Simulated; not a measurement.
# The band structure of 2H-ZrCl₂ 3 layers, 2H (AA')

2H-ZrCl₂ 3 layers, 2H (AA'); a = 3.375 Å in the plane. The plot shows bands calculated with the PBE functional (a plane-wave cutoff of 420 eV and 18 × 18 × 1 k-points). Zero is the top of the valence band.

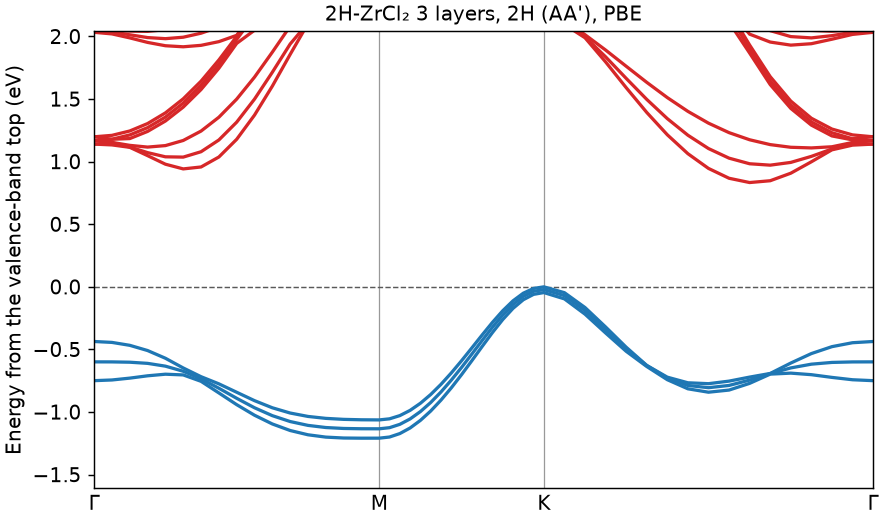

On the lines shown, the highest filled state is at K, the lowest empty one between Γ and K (about 38 % of the way from Γ). The gap between them is 0.83 eV and indirect; the smallest vertical gap is 1.52 eV, between Γ and K (about 25 % of the way from Γ). The top valence bands (3 of them) reach down to −1.2 eV. PBE as a rule gives too small a gap, so the measured one is probably larger.

The run (SCF, bands and DOS, PBE-D3(BJ), ZrCl2, 9 atoms, k-mesh 18×18×1, cutoff 420 eV) took 41 s on 4 threads of Intel Xeon at 2.70GHz, shared host.
